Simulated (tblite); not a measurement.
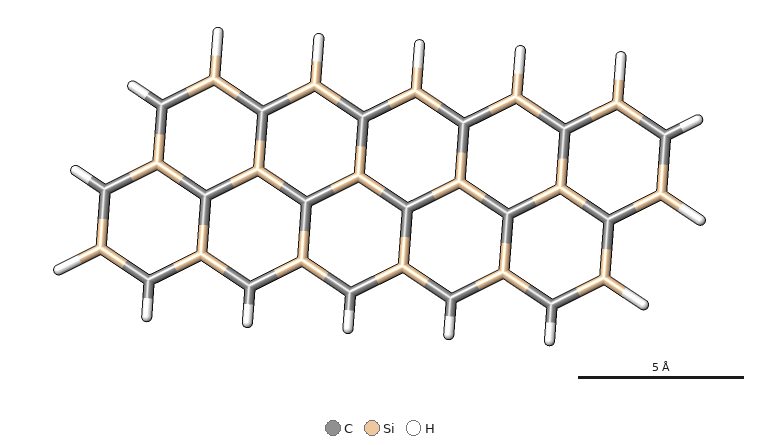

Figure 1. The structure as given in the input (stick view, seen on its broad side). Bond lengths as drawn: C–H 1.09 to 1.10 Å, C–Si 1.78 to 1.80 Å and H–Si 1.44 to 1.45 Å.

**Run report: C$_{17}$H$_{16}$Si$_{17}$, geometry relaxation (part 1 of 4)**

C$_{17}$H$_{16}$Si$_{17}$, computed with GFN2-xTB geometry optimisation, gas phase (tblite 0.8.0).

**What the program printed**
```
step      E/eV     max force
  0   -1990.52200    2.495
  1   -1991.11573    0.926
  2   -1991.30698    0.699
  3   -1991.70326    0.957
  4   -1991.88589    0.741
  5   -1992.03121    0.553
  6   -1992.08511    0.352
  7   -1992.11769    0.303
  8   -1992.14527    0.293
  9   -1992.18195    0.346
 10   -1992.23332    0.454
 11   -1992.29823    0.505
 12   -1992.36174    0.516
 13   -1992.41674    0.367
 14   -1992.46153    0.404
 15   -1992.49571    0.317
 16   -1992.52075    0.263
 17   -1992.53730    0.234
 18   -1992.55046    0.239
 19   -1992.56446    0.206
 20   -1992.57546    0.135
 21   -1992.58074    0.090
 22   -1992.58292    0.070
 23   -1992.58452    0.080
 24   -1992.58633    0.080
 25   -1992.58805    0.070
 26   -1992.58934    0.062
 27   -1992.59024    0.054
 28   -1992.59101    0.047
 29   -1992.59176    0.048
 30   -1992.59256    0.047
 31   -1992.59339    0.048
 32   -1992.59411    0.049
 33   -1992.59463    0.041
 34   -1992.59500    0.032
 35   -1992.59539    0.033
 36   -1992.59589    0.041
 37   -1992.59646    0.043
 38   -1992.59696    0.035
 39   -1992.59732    0.028
 40   -1992.59762    0.032
 41   -1992.59794    0.035
 42   -1992.59828    0.034
 43   -1992.59861    0.028
 44   -1992.59889    0.027
 45   -1992.59916    0.032
 46   -1992.59945    0.036
 47   -1992.59977    0.035
 48   -1992.60011    0.029
 49   -1992.60047    0.034
 50   -1992.60081    0.032
 51   -1992.60108    0.026
 52   -1992.60127    0.019
```

**Trajectory as extended XYZ (Å, eV, eV/Å), 17 of the 24 frames kept, from step=0 to step=52**
```
50
Properties=species:S:1:pos:R:3:forces:R:3 step=0 energy=-1990.52200
C    -3.8766    2.2112   -0.0016    0.6810   1.8460  -0.0050
Si   -5.4349    3.1106   -0.0069   -1.5730  -0.2360   0.0150
C    -6.9767    2.2107    0.0010    0.0050   2.1140  -0.0140
Si   -6.9826    0.4274   -0.0062   -1.3730  -0.5770   0.0140
C    -5.4327   -0.4732    0.0034    0.3640   0.9890  -0.0110
Si   -3.8848    0.4225   -0.0026   -0.7190  -1.4070   0.0080
C     6.9699   -0.4703   -0.0033    1.2860   0.1890   0.0050
Si    5.4230    0.4257    0.0015   -0.9100  -0.9850   0.0000
C     3.8721   -0.4741   -0.0004    0.7830   1.3190  -0.0010
Si    3.8666   -2.2628    0.0016   -1.0250  -2.1280  -0.0030
C     5.4175   -3.1582   -0.0021    1.7760  -0.4210   0.0000
Si    6.9673   -2.2640    0.0000   -0.9740  -1.6800  -0.0080
C     2.3158    2.2137    0.0050    0.5200   1.4720  -0.0060
Si    0.7712    3.1074   -0.0027   -0.7030  -0.0250   0.0100
C    -0.7834    2.2181    0.0002    0.8070   1.5930  -0.0020
Si   -0.7831    0.4236    0.0063   -0.6860  -1.5820  -0.0040
C     0.7694   -0.4701    0.0009    0.5020   1.3230  -0.0010
Si    2.3181    0.4196   -0.0010   -0.4800  -1.4280   0.0050
C    -8.5327   -0.4702    0.0025   -0.9710   0.1410  -0.0060
Si   -8.5293   -2.2611    0.0027    0.0760  -0.0830   0.0000
C    -6.9842   -3.1532    0.0015   -0.7750  -0.9990   0.0010
Si   -5.4326   -2.2605   -0.0002    0.1630  -1.9270   0.0040
C     5.4230    2.2176    0.0066   -0.0780   1.2190  -0.0050
Si    3.8652    3.1037   -0.0015   -0.0460   0.1940   0.0110
Si   -2.3308    3.1106    0.0009   -0.9050  -0.0670  -0.0050
C    -2.3374   -0.4729    0.0025    0.7640   1.4680   0.0030
Si   -2.3306   -2.2597   -0.0007   -0.3210  -2.3990   0.0030
C    -0.7818   -3.1564    0.0012    0.4990  -0.3050  -0.0010
Si    0.7696   -2.2616   -0.0020   -0.7030  -2.3940   0.0060
C     2.3203   -3.1566    0.0034    0.7110  -0.3770  -0.0070
C    -3.8779   -3.1564   -0.0011   -0.0590  -0.4190  -0.0020
C     8.5181    2.2143    0.0002    0.6680   0.5070   0.0020
Si    6.9688    3.1081   -0.0019    1.0880   0.2020   0.0110
Si    8.5221    0.4217    0.0037    0.3210   0.3780  -0.0100
H    -5.4305    4.5498   -0.0033    0.1510   0.7290  -0.0030
H    -7.9254    2.7602   -0.0029    0.3630  -0.2820   0.0020
H     5.4188   -4.2469   -0.0041   -0.1140   0.3310   0.0030
H     8.2177   -2.9795   -0.0026    0.6350  -0.1520   0.0010
H     0.7701    4.5441   -0.0001    0.0730   0.8260  -0.0040
H    -9.4808    0.0764    0.0012    0.3230  -0.1520  -0.0010
H    -9.7793   -2.9843    0.0038   -0.5390  -0.2620   0.0020
H    -6.9760   -4.2526    0.0037    0.0400   0.5640  -0.0020
H     3.8743    4.5490   -0.0036    0.0260   0.6190  -0.0030
H    -2.3287    4.5475   -0.0018    0.0960   0.8260   0.0010
H    -0.7849   -4.2453    0.0024   -0.0180   0.4060  -0.0030
H     2.3173   -4.2454   -0.0034   -0.0520   0.3930   0.0060
H    -3.8791   -4.2469   -0.0006    0.0140   0.4150  -0.0020
H     9.4636    2.7606    0.0023   -0.2340  -0.1230  -0.0020
H     6.9714    4.5484    0.0002   -0.0350   0.6370  -0.0040
H     9.7689   -0.2963    0.0020    0.5590  -0.2910   0.0040
50
Properties=species:S:1:pos:R:3:forces:R:3 step=1 energy=-1991.11573
C    -3.8669    2.2375   -0.0017   -0.6100   0.1440  -0.0080
Si   -5.4574    3.1072   -0.0067   -0.0480   0.5350   0.0110
C    -6.9766    2.2409    0.0008   -0.6280  -0.0200  -0.0110
Si   -7.0023    0.4191   -0.0060   -0.6940   0.4980   0.0180
C    -5.4275   -0.4590    0.0032   -0.7620  -0.5260  -0.0110
Si   -3.8951    0.4024   -0.0025    0.0650   0.4590   0.0050
C     6.9883   -0.4676   -0.0032    0.5040  -0.4290   0.0060
Si    5.4100    0.4116    0.0015    0.6740   0.2920   0.0020
C     3.8833   -0.4552   -0.0004   -0.1840  -0.7720  -0.0010
Si    3.8520   -2.2932    0.0015    0.6120  -0.3440  -0.0070
C     5.4429   -3.1642   -0.0021   -0.2100  -0.6080   0.0010
Si    6.9533   -2.2880   -0.0001    0.6220  -0.1210  -0.0070
C     2.3233    2.2347    0.0049    0.0780   0.1540  -0.0090
Si    0.7612    3.1071   -0.0025    0.1620   0.5680   0.0100
C    -0.7719    2.2408    0.0001   -0.2060   0.0330   0.0040
Si   -0.7929    0.4010    0.0063    0.2620   0.4450  -0.0050
C     0.7765   -0.4512    0.0009   -0.2190  -0.7770  -0.0030
Si    2.3113    0.3992   -0.0010    0.2660   0.3970   0.0070
C    -8.5466   -0.4682    0.0024   -0.7000  -0.2880  -0.0040
Si   -8.5282   -2.2623    0.0027   -0.2380  -0.0830   0.0000
C    -6.9952   -3.1675    0.0016   -0.4170  -0.3110   0.0000
Si   -5.4303   -2.2881   -0.0002   -0.4340  -0.5380   0.0060
C     5.4219    2.2350    0.0065    0.4260   0.3350  -0.0070
Si    3.8645    3.1064   -0.0014    0.0850   0.5780   0.0080
Si   -2.3437    3.1097    0.0009    0.2340   0.5860  -0.0040
C    -2.3265   -0.4520    0.0025   -0.2850  -0.7490  -0.0020
Si   -2.3352   -2.2940   -0.0006   -0.0580  -0.4060   0.0050
C    -0.7747   -3.1608    0.0012   -0.1460  -0.6370   0.0000
Si    0.7596   -2.2958   -0.0019    0.1700  -0.3450   0.0070
C     2.3305   -3.1620    0.0033   -0.3350  -0.6710  -0.0050
C    -3.8787   -3.1624   -0.0012   -0.0920  -0.5750  -0.0030
C     8.5276    2.2215    0.0003    0.4610   0.1500   0.0020
Si    6.9843    3.1110   -0.0017    0.4880   0.2420   0.0120
Si    8.5267    0.4271    0.0035    0.5680   0.3560  -0.0090
H    -5.4283    4.5602   -0.0033    0.1210   0.4740  -0.0040
H    -7.9202    2.7562   -0.0028   -0.1680   0.0890   0.0000
H     5.4172   -4.2422   -0.0041   -0.0420  -0.0350   0.0020
H     8.2268   -2.9816   -0.0026    0.4670  -0.0980   0.0010
H     0.7711    4.5559   -0.0002    0.0780   0.6090  -0.0040
H    -9.4762    0.0742    0.0012   -0.1680   0.0710  -0.0010
H    -9.7870   -2.9881    0.0038   -0.3920  -0.1760   0.0010
H    -6.9754   -4.2445    0.0037   -0.0330  -0.0980  -0.0010
H     3.8747    4.5579   -0.0036    0.0380   0.5270  -0.0040
H    -2.3273    4.5593   -0.0018    0.0930   0.5920   0.0010
H    -0.7851   -4.2395    0.0023   -0.0130   0.0310  -0.0020
H     2.3166   -4.2398   -0.0033   -0.0330  -0.0040   0.0040
H    -3.8789   -4.2409   -0.0006   -0.0070   0.0000  -0.0010
H     9.4602    2.7588    0.0022    0.2000   0.1170  -0.0010
H     6.9709    4.5575    0.0002    0.0020   0.5260  -0.0040
H     9.7768   -0.3005    0.0021    0.4440  -0.1960   0.0040
50
Properties=species:S:1:pos:R:3:forces:R:3 step=3 energy=-1991.70326
C    -3.8935    2.2721   -0.0023    0.0240  -0.0130  -0.0040
Si   -5.4867    3.1429   -0.0057   -0.0850   0.2890   0.0090
C    -7.0083    2.2617   -0.0002    0.0170  -0.1100  -0.0070
Si   -7.0624    0.4403   -0.0043    0.1950  -0.3640   0.0170
C    -5.4745   -0.4813    0.0022   -0.2070   0.0490  -0.0130
Si   -3.9125    0.4099   -0.0019   -0.4320  -0.3040   0.0080
C     7.0404   -0.4918   -0.0027    0.1370   0.1410   0.0080
Si    5.4406    0.4159    0.0016    0.0870  -0.1290  -0.0010
C     3.8934   -0.4908   -0.0004    0.3960   0.0690   0.0010
Si    3.8708   -2.3428    0.0010    0.0220   0.2920  -0.0050
C     5.4602   -3.1992   -0.0020    0.2850   0.1660   0.0010
Si    6.9821   -2.3194   -0.0008    0.3200   0.0540  -0.0050
C     2.3329    2.2621    0.0041    0.0580   0.0480  -0.0080
Si    0.7647    3.1484   -0.0016    0.0230   0.1830   0.0090
C    -0.7746    2.2631    0.0004    0.0050   0.1260   0.0040
Si   -0.7912    0.4079    0.0058   -0.1740  -0.2340  -0.0100
C     0.7762   -0.4895    0.0007    0.1300  -0.0010   0.0000
Si    2.3168    0.4060   -0.0003    0.1050  -0.1960   0.0070
C    -8.5981   -0.4872    0.0020    0.0980   0.1270  -0.0040
Si   -8.5511   -2.2726    0.0027   -0.5870  -0.3120   0.0000
C    -7.0342   -3.1953    0.0015   -0.1290   0.0590  -0.0010
Si   -5.4581   -2.3387    0.0003   -0.1530   0.5290   0.0030
C     5.4513    2.2714    0.0058    0.1580  -0.0740  -0.0090
Si    3.8763    3.1497   -0.0006    0.3250   0.0120   0.0070
Si   -2.3478    3.1490    0.0005   -0.2560   0.1150  -0.0050
C    -2.3331   -0.4872    0.0024   -0.2010   0.0460  -0.0010
Si   -2.3420   -2.3432   -0.0002   -0.1400   0.4200   0.0040
C    -0.7794   -3.1980    0.0012   -0.0410   0.1520   0.0000
Si    0.7607   -2.3427   -0.0013    0.0080   0.3300   0.0050
C     2.3286   -3.1978    0.0029    0.2460   0.1070   0.0000
C    -3.8913   -3.1977   -0.0014   -0.3130   0.2390  -0.0020
C     8.5655    2.2373    0.0004    0.0550   0.0730   0.0000
Si    7.0287    3.1366   -0.0007   -0.0370   0.3900   0.0090
Si    8.5714    0.4486    0.0027    0.1830  -0.4380  -0.0070
H    -5.4177    4.6045   -0.0037    0.0400   0.2860  -0.0030
H    -7.9409    2.7670   -0.0029   -0.6190   0.3880  -0.0010
H     5.4131   -4.2562   -0.0039    0.0570  -0.7560   0.0000
H     8.2708   -2.9917   -0.0024    0.3730  -0.1170   0.0010
H     0.7780    4.6108   -0.0006    0.0680   0.3330  -0.0030
H    -9.4963    0.0815    0.0011   -0.6830   0.1300  -0.0010
H    -9.8213   -3.0036    0.0040   -0.2140  -0.0810   0.0010
H    -6.9795   -4.2562    0.0036   -0.2160  -0.6330   0.0000
H     3.8780    4.6059   -0.0040    0.0420   0.4100  -0.0020
H    -2.3188    4.6132   -0.0017    0.0870   0.3010   0.0010
H    -0.7865   -4.2498    0.0021   -0.0240  -0.9560  -0.0010
H     2.3131   -4.2532   -0.0030   -0.0320  -0.8240   0.0000
H    -3.8795   -4.2522   -0.0007   -0.0480  -0.8820  -0.0010
H     9.4817    2.7712    0.0021    0.7070   0.3810   0.0000
H     6.9715    4.6016   -0.0002    0.0920   0.1640  -0.0030
H     9.8157   -0.3169    0.0024    0.2510   0.0120   0.0030
50
Properties=species:S:1:pos:R:3:forces:R:3 step=4 energy=-1991.88589
C    -3.9059    2.2878   -0.0026    0.1460  -0.1490  -0.0020
Si   -5.5012    3.1646   -0.0050   -0.1590   0.0650   0.0070
C    -7.0241    2.2702   -0.0008    0.1050  -0.0210  -0.0060
Si   -7.0868    0.4432   -0.0033    0.3010  -0.3640   0.0130
C    -5.5001   -0.4903    0.0015    0.0620   0.2100  -0.0100
Si   -3.9274    0.4077   -0.0015   -0.4340  -0.3050   0.0070
C     7.0670   -0.5003   -0.0023   -0.0590   0.2340   0.0070
Si    5.4566    0.4155    0.0017   -0.0010  -0.1280  -0.0020
C     3.9043   -0.5052   -0.0004    0.4430   0.3750   0.0020
Si    3.8810   -2.3601    0.0007   -0.1640   0.3200  -0.0040
C     5.4730   -3.2137   -0.0019    0.4210   0.1160   0.0010
Si    7.0016   -2.3327   -0.0012    0.1550   0.0700  -0.0040
C     2.3390    2.2761    0.0036    0.0680  -0.0320  -0.0070
Si    0.7664    3.1704   -0.0010    0.0140   0.0000   0.0070
C    -0.7756    2.2762    0.0006    0.0160   0.0590   0.0040
Si   -0.7930    0.4063    0.0054   -0.2410  -0.2580  -0.0120
C     0.7776   -0.5062    0.0006    0.2020   0.3840   0.0010
Si    2.3224    0.4050    0.0001    0.0430  -0.2280   0.0060
C    -8.6210   -0.4930    0.0017    0.0940   0.1560  -0.0030
Si   -8.5723   -2.2831    0.0027   -0.4840  -0.1710   0.0000
C    -7.0546   -3.2080    0.0015   -0.0440   0.0010   0.0000
Si   -5.4737   -2.3531    0.0006   -0.1400   0.6120   0.0010
C     5.4677    2.2870    0.0054    0.0980  -0.2370  -0.0080
Si    3.8873    3.1694   -0.0001    0.2710  -0.1270   0.0050
Si   -2.3538    3.1691    0.0002   -0.2850  -0.0650  -0.0050
C    -2.3406   -0.5014    0.0024   -0.1730   0.3920  -0.0010
Si   -2.3482   -2.3590    0.0000   -0.1330   0.4450   0.0030
C    -0.7821   -3.2134    0.0012   -0.0560   0.0320   0.0000
Si    0.7614   -2.3590   -0.0009   -0.0120   0.3380   0.0050
C     2.3311   -3.2143    0.0027    0.3910   0.1190  -0.0010
C    -3.9026   -3.2104   -0.0015   -0.2930   0.0630  -0.0010
C     8.5843    2.2462    0.0005    0.0890   0.0290   0.0010
Si    7.0488    3.1552    0.0000   -0.1150   0.2600   0.0060
Si    8.5952    0.4507    0.0022    0.0850  -0.3320  -0.0050
H    -5.4121    4.6303   -0.0039    0.0010   0.1900  -0.0020
H    -7.9607    2.7785   -0.0029   -0.4760   0.3080  -0.0010
H     5.4124   -4.2754   -0.0038    0.1240  -0.5640   0.0000
H     8.2979   -2.9985   -0.0024    0.2970  -0.1000   0.0000
H     0.7825    4.6423   -0.0008    0.0630   0.1560  -0.0020
H    -9.5173    0.0867    0.0011   -0.5910   0.0090   0.0000
H    -9.8413   -3.0123    0.0040   -0.2420  -0.0960   0.0010
H    -6.9854   -4.2724    0.0036   -0.2800  -0.4870   0.0000
H     3.8803    4.6355   -0.0041    0.0510   0.2230  -0.0010
H    -2.3133    4.6435   -0.0016    0.0720   0.1160   0.0010
H    -0.7876   -4.2712    0.0020   -0.0270  -0.7410  -0.0010
H     2.3109   -4.2732   -0.0029   -0.0120  -0.6960   0.0000
H    -3.8807   -4.2726   -0.0008   -0.0870  -0.6010  -0.0010
H     9.5042    2.7836    0.0020    0.5700   0.2830   0.0000
H     6.9735    4.6251   -0.0004    0.1270   0.0620  -0.0020
H     9.8383   -0.3242    0.0026    0.2020   0.0740   0.0020
50
Properties=species:S:1:pos:R:3:forces:R:3 step=6 energy=-1992.08511
C    -3.9219    2.2998   -0.0031   -0.0260  -0.1470   0.0020
Si   -5.5253    3.1937   -0.0039   -0.0520  -0.1690   0.0020
C    -7.0490    2.2831   -0.0018   -0.0560   0.0520  -0.0030
Si   -7.1131    0.4395   -0.0014   -0.0250   0.0150   0.0040
C    -5.5313   -0.4943    0.0002    0.1050   0.1500  -0.0020
Si   -3.9599    0.4001   -0.0007   -0.0680   0.0970   0.0020
C     7.0990   -0.5039   -0.0014   -0.0560   0.1160   0.0040
Si    5.4835    0.4139    0.0017    0.0900   0.0590  -0.0020
C     3.9322   -0.5082   -0.0003    0.1430   0.2940   0.0030
Si    3.8959   -2.3724    0.0001    0.0380   0.0940  -0.0030
C     5.5032   -3.2364   -0.0018    0.1520  -0.0170   0.0000
Si    7.0356   -2.3472   -0.0019    0.0290   0.0510  -0.0010
C     2.3514    2.2928    0.0026    0.0840  -0.0570  -0.0040
Si    0.7701    3.1978    0.0000    0.0220  -0.1980   0.0030
C    -0.7783    2.2942    0.0011   -0.0170  -0.0200   0.0030
Si   -0.8023    0.4000    0.0043   -0.0890   0.0490  -0.0100
C     0.7842   -0.5096    0.0005    0.0350   0.3500   0.0030
Si    2.3356    0.3998    0.0009    0.1120   0.0480   0.0020
C    -8.6556   -0.4955    0.0012   -0.0620   0.0430  -0.0010
Si   -8.6152   -2.3004    0.0027   -0.0800   0.0530  -0.0010
C    -7.0862   -3.2286    0.0015   -0.0680  -0.0220   0.0020
Si   -5.5023   -2.3552    0.0009   -0.0950   0.0670  -0.0030
C     5.4951    2.2973    0.0044    0.0770  -0.1610  -0.0050
Si    3.9105    3.1905    0.0007    0.0830  -0.1840   0.0000
Si   -2.3691    3.1927   -0.0004   -0.0770  -0.1970  -0.0030
C    -2.3605   -0.5016    0.0022   -0.1350   0.3250   0.0000
Si   -2.3638   -2.3686    0.0005   -0.0890   0.0740   0.0010
C    -0.7885   -3.2413    0.0011   -0.0670  -0.0350   0.0000
Si    0.7629   -2.3728   -0.0002    0.0090   0.0390   0.0040
C     2.3449   -3.2414    0.0024    0.1330   0.0000  -0.0040
C    -3.9279   -3.2325   -0.0018   -0.1130  -0.0250   0.0010
C     8.6179    2.2609    0.0006    0.1460   0.0530   0.0020
Si    7.0753    3.1850    0.0011    0.0510  -0.1270   0.0010
Si    8.6313    0.4487    0.0013   -0.0150   0.0920  -0.0010
H    -5.4052    4.6715   -0.0043   -0.0540  -0.0550  -0.0010
H    -7.9988    2.8017   -0.0029   -0.0120   0.0130   0.0000
H     5.4192   -4.3139   -0.0037    0.2350   0.0320   0.0010
H     8.3464   -3.0111   -0.0023    0.1020   0.0010   0.0000
H     0.7915    4.6885   -0.0012    0.0530  -0.1550   0.0000
H    -9.5648    0.0890    0.0010   -0.1930  -0.2170   0.0000
H    -9.8824   -3.0299    0.0042   -0.2520  -0.0890   0.0010
H    -7.0072   -4.3067    0.0035   -0.3110   0.0100   0.0000
H     3.8863    4.6805   -0.0044    0.0820  -0.1630   0.0020
H    -2.3031    4.6861   -0.0015    0.0200  -0.1920   0.0010
H    -0.7905   -4.3186    0.0019   -0.0430  -0.0280  -0.0010
H     2.3085   -4.3178   -0.0026    0.0610  -0.0490   0.0020
H    -3.8879   -4.3128   -0.0009   -0.1750   0.0590  -0.0010
H     9.5514    2.8075    0.0019    0.1030  -0.0120  -0.0010
H     6.9826    4.6601   -0.0008    0.1510  -0.0540   0.0000
H     9.8788   -0.3304    0.0030    0.1110   0.1390   0.0000
```

The GFN2-xTB geometry optimisation behind this (50 atoms in its input) took 60 s (wall time) on 4 threads of AMD EPYC 7R43, with a peak memory of 0.16 GiB. The host was shared, so the time is rough.
